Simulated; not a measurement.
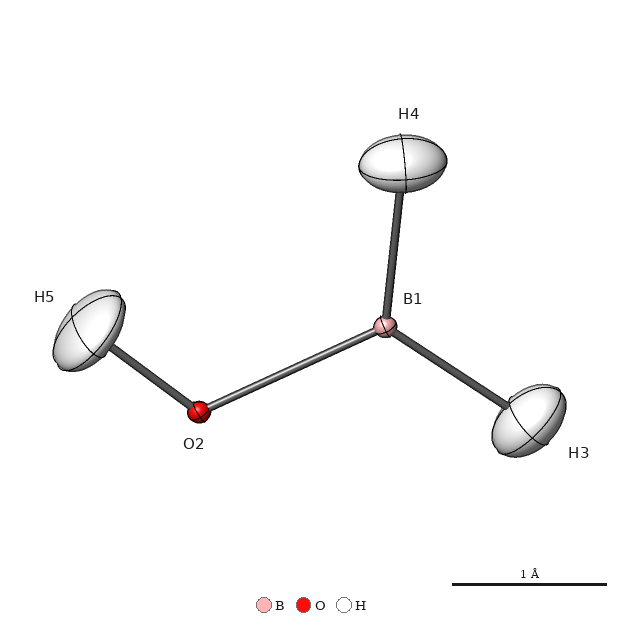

Displacement ellipsoids at the 50 % level, enlarged 1.5 times, from the internal vibrations of the free molecule (harmonic, no overall translation or rotation; no half-axis is drawn under 0.075 Å). Vibrations computed with RKS PBE0-D4/def2-TZVP. Temperature: 600 K.

Question. Which atom moves most?

Answer. H5, with U_eq = 0.0139 Å².

Question. Does H5 move more along its bond or across it?

Answer. Across it: the root-mean-square amplitude is 0.065 Å along the bond and up to 0.141 Å across, since bending and torsion are softer than stretching.

List U_eq and the three principal root-mean-square amplitudes for each kind of atom.

| atom | U_eq (Å²) | rms amplitudes (Å) |
| --- | --- | --- |
| B1 | 0.00055 | 0.021, 0.022, 0.028 |
| O2 | 0.00023 | 0.011, 0.012, 0.021 |
| H3 | 0.0108 | 0.078, 0.105, 0.124 |
| H4 | 0.0103 | 0.079, 0.097, 0.124 |
| H5 | 0.0139 | 0.065, 0.133, 0.141 |

Cost: the PBE0-D4/def2-TZVP vibrational analysis behind this (5 atoms in its input) took 13 s (wall time) on 2 threads (processor not recorded). The program was a development build.
